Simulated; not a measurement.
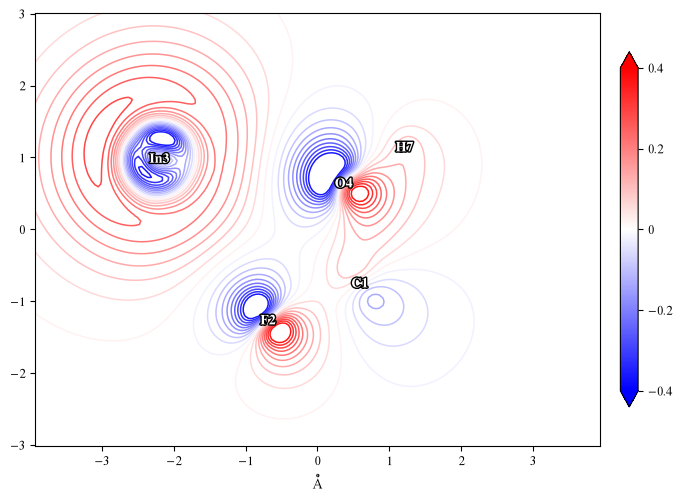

*CH3FInO (charge +1). The HOMO on the plane of atoms C1, O4 and H7 (values in Å⁻³ᐟ²; the overall sign is arbitrary).*

Geometry: B3LYP-D3(BJ)/def2-SVP; core potentials replace the inner electrons of In.

Method: isolated molecule in a Gaussian basis; Kohn-Sham density functional theory, functional PBE0.

Input file:

```
crystal:
  periodic: [false, false, false]
  atoms:
    - {symbol: C, position_ang: [-0.444294, -1.674984, -0.767301]}
    - {symbol: F, position_ang: [-1.531488, -2.437034, -0.393886]}
    - {symbol: In, position_ang: [-2.772203, -0.807600, 1.371229]}
    - {symbol: O, position_ang: [-0.608523, -0.494955, -0.017214]}
    - {symbol: H, position_ang: [-0.504898, -1.489997, -1.852009]}
    - {symbol: H, position_ang: [0.473476, -2.218924, -0.491057]}
    - {symbol: H, position_ang: [0.100368, 0.148186, -0.182006]}
basis:
  gaussian:
    orbitals: def2-TZVPD
total_charge: 1
hamiltonian:
  xc: pbe0
output: {forces: true, orbitals: {seedname: orbitals}}
```

Command:

```sh
dft run input.yaml --threads 2 --pin off --max-ram 4350MiB --events-out events.jsonl --progress --plain --runs-dir runs
```

Question: Describe this orbital and give its energy.

Answer: By Hirshfeld shares it lies mainly on In3 (about 85 %) and O4 (about 10 %). Its energy is −13.63 eV.

Timing: the run behind this (7 atoms in its input) took 4.2 s of wall time on 2 threads of Intel Xeon 6975P-C (Granite Rapids). The host was shared, and the program was a development build.
